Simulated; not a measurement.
# I on the W(100) surface

I atoms on one face of a W(100) slab of five planes, one for every four atoms of the outermost plane. The atoms were relaxed with PBE. Deeper planes are drawn paler.

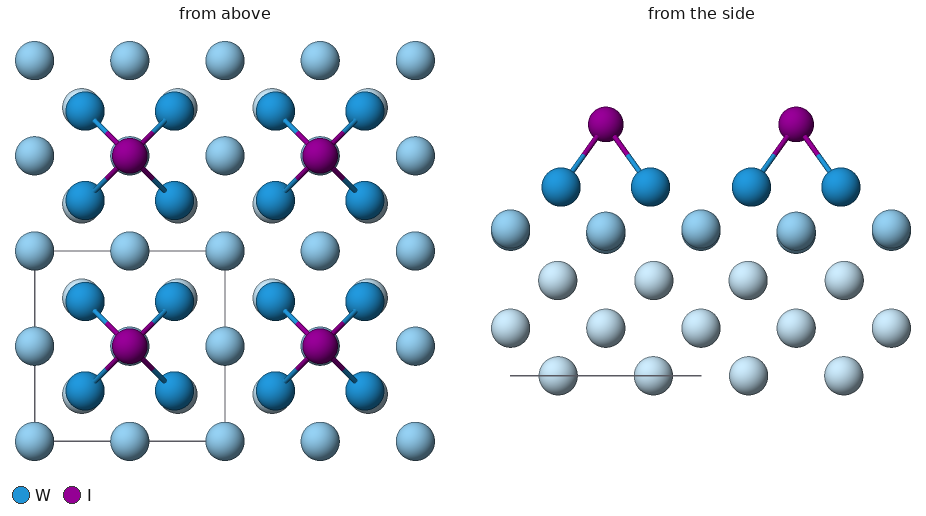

Each I sits in a hollow between four atoms, 2.08 Å above the outermost plane of W, with I–W distances of 2.95 Å. Whether another site would be lower in energy isn't told by this run.

The run (relaxation of atoms and DOS, PBE, W20I, 21 atoms, k-mesh 6×6×1, cutoff 420 eV) took 6.1 min on 4 threads of Arm Neoverse V2, shared host.
